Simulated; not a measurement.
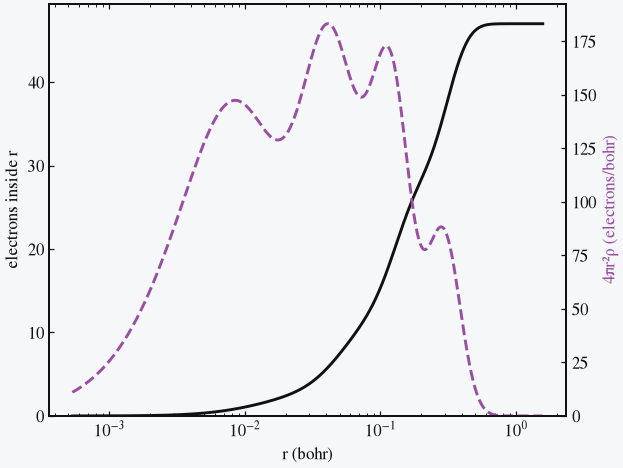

The Pu⁴⁷⁺ ion in the configuration [Kr] 4d10 4f1 (4f5/2: 1). All numbers are computed, not measured: Dirac Kohn-Sham, LDA (Slater exchange, Perdew-Wang correlation), spin-unpolarised, spherical densities, finite nucleus (the in-house radial solver).

The plot shows the number of electrons inside radius r (solid) and the radial density 4πr²ρ (dashed).

### Read the plot.

The count levels off at 47 electrons. Half of them lie within 0.151 bohr, 90 % within 0.377 bohr and 99 % within 0.535 bohr. The radial density has minima at 0.0175, 0.0726 and 0.214 bohr, where the count stands at 2.1, 11.0 and 29.4; these part the shells that the density resolves.

Time and hardware: the run behind this took 0.12 s (wall time) on one thread (processor not recorded).
